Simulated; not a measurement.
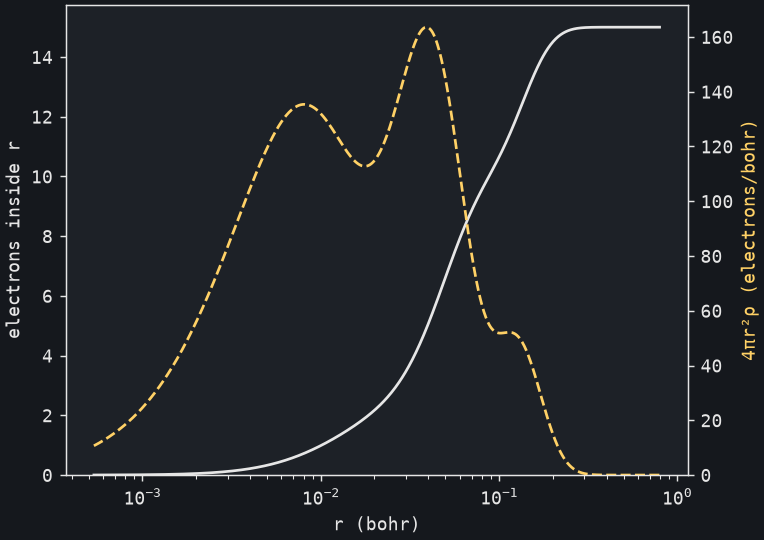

Pu⁷⁹⁺ (Z = 94, 15 electrons); electrons: [Ne] 3s2 3p3. Level of theory: scalar-relativistic Kohn-Sham, BLYP, spin-unpolarised, spherical densities, finite nucleus. Computed with the in-house radial solver.

The plot shows the number of electrons inside radius r (solid) and the radial density 4πr²ρ (dashed).

Question: Describe it and give its main numbers.

Answer: The count levels off at 15 electrons. Half of them lie within 0.0566 bohr, 90 % within 0.159 bohr and 99 % within 0.237 bohr. The radial density has minima at 0.0176 and 0.102 bohr, where the count stands at 1.9 and 10.7; these part the shells that the density resolves.

Time and hardware: the run behind this needed 0.06 s on one thread (processor not recorded).
